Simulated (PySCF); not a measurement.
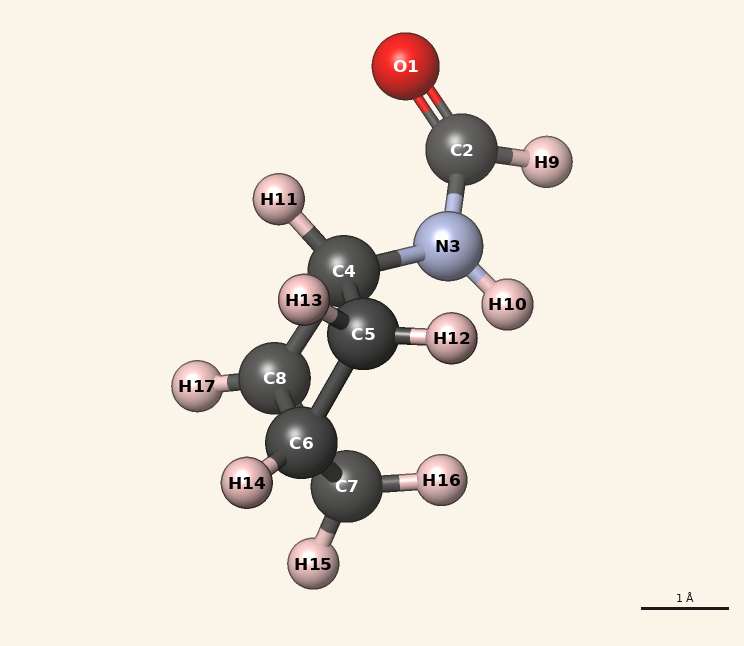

Numbered structure. Geometry: a frame of a GFN2-xTB molecular-dynamics simulation, not a minimum.

What are the angles O1–C2–H9, N3–C4–C5, C4–C5–C6, C4–C5–H13, C6–C5–H13, C6–C7–H15, C6–C7–H16, C6–C8–C7, C6–C8–H17, C7–C6–H14, C8–C4–H11, C8–C7–H15?

| angle | degrees |
| --- | --- |
| O1–C2–H9 | 124.9 |
| N3–C4–C5 | 116.2 |
| C4–C5–C6 | 94.4 |
| C4–C5–H13 | 112.4 |
| C6–C5–H13 | 102.3 |
| C6–C7–H15 | 117.6 |
| C6–C7–H16 | 112.1 |
| C6–C8–C7 | 58.2 |
| C6–C8–H17 | 125.9 |
| C7–C6–H14 | 129.6 |
| C8–C4–H11 | 105.4 |
| C8–C7–H15 | 120.2 |

The PBE0/pcSseg-1 NMR shielding run behind this (17 atoms in its input) needed 69 s of wall time on one thread (processor not recorded).
